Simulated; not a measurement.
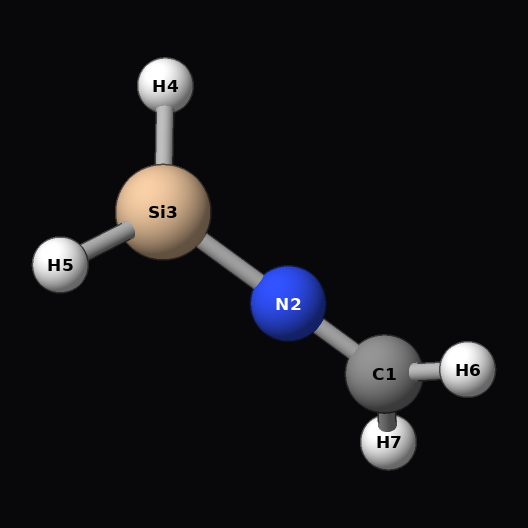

The questions are on Mulliken charges. Charge +1, singlet. Computed geometry: PBE-D4/def2-SVP optimisation. No frequency run is at hand to confirm it as a minimum. Method: RKS PBE-D4/def2-SVP.

List the Mulliken charges.

```tsv
atom	value (e)
C1	0.11
N2	−0.15
Si3	0.57
H4	0.08
H5	0.08
H6	0.16
H7	0.16
```

Mulliken values depend strongly on the basis set and can even reverse the polarity of a bond.

Time and hardware: the run behind this (7 atoms in its input) took 6 s of wall time on 2 threads of Arm Neoverse V2. The host was shared with other jobs. The program was a development build.
